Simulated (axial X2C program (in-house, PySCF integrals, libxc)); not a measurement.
**Relativistic diatomic calculation for BhN**

BhN, single determinant with M_S = 1 and |Λ| = 0. Level asked for: PBE0, spin-free X2C-1e, Bh dyall-cv3z, N dyall-av3z (cores contracted) (axial X2C program (in-house, PySCF integrals, libxc)).

**Input file**
```
{"zs": [107, 7], "q": 0, "bas": ["dyall-cv3z", "dyall-av3z"], "levels": ["PBE0", "HF", "PW91"], "cc": true, "r0": 1.88, "thr": -1.0, "nmax": 90, "npts": 10, "nst": 2, "ntry": 6}
```

The line is the task of a batch: nuclear charges, charge, bases, the levels to run, a first guess of the distance and further settings. This report covers PBE0 without spin-orbit coupling. The log is that of the reference distance 1.692 Å.

Hardware: 1 thread of INTEL XEON PLATINUM @ 2.30GHz (Emerald Rapids), 24 GiB of memory available, shared host.

The run was one of a batch that the task file lists, launched with:
```bash
python <driver script> task.json out
```

**Output**
```
spin-free X2C-1e  PBE0
basis functions 278  fitting functions 1231  grid points 5077
iter        total energy     max residual
   1     -41618.226070425     3.46e+01
   2     -41619.516397411     1.60e+00
   3     -41619.540508118     3.34e-01
   4     -41619.551097563     4.35e-01
   5     -41619.553054723     9.07e-02
   6     -41619.554836179     1.19e-01
   7     -41619.555085833     5.88e-02
   8     -41619.555139925     1.49e-03
   9     -41619.555140380     1.29e-03
  10     -41619.555140497     2.12e-04
  11     -41619.555140517     2.34e-04
  12     -41619.555140526     5.75e-05
  13     -41619.555140527     2.81e-05
  14     -41619.555140527     6.50e-06
converged
one-electron -56597.20527764  Coulomb 15403.16184463  exact exchange -161.74748276  xc functional -498.01583881  nuclear repulsion 234.25161405
```

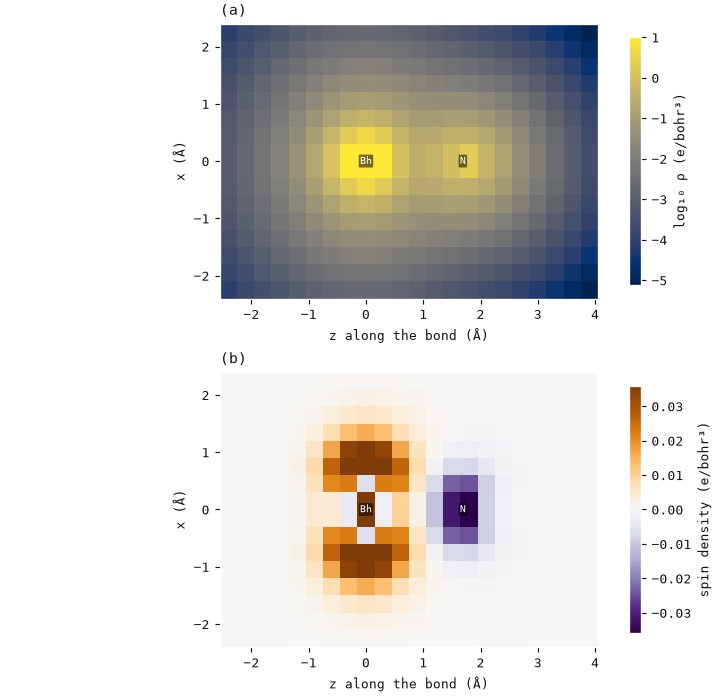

(a) electron density on a logarithmic scale; (b) spin density, in a plane that holds the axis, at 1.69 Å, on points 0.3 Å apart (one half computed, the other mirrored); the structure near the nuclei is finer than these points.

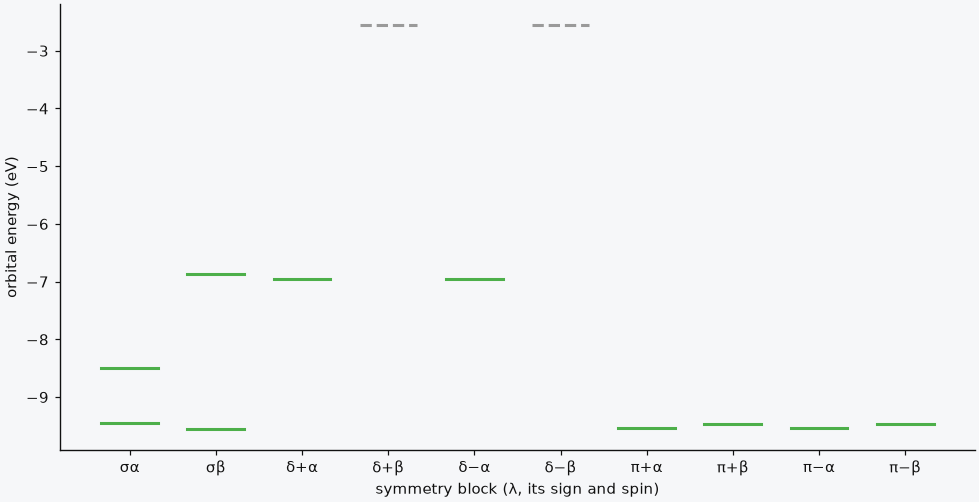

Orbital energies near the frontier at 1.69 Å, filled (solid) and empty (dashed); a label such as π−α means λ = −1 and α spin. The highest filled orbital (σβ; 52 % Bh s, 22 % Bh d) lies at −6.86 eV, the lowest empty one (δ−β; 95 % Bh d, 3 % N d) at −2.55 eV.

**What the run reported**

```
                    quantity                                        value
                     outcome  not converged in a step after the SCF shown
largest ⟨S²⟩ along the curve                                         2.13
                   wall time                                         12 s
                 peak memory                                     0.81 GiB
```

**Diagnosis**

The SCF whose log is shown converged, but a later step did not. The run therefore gave no full result.
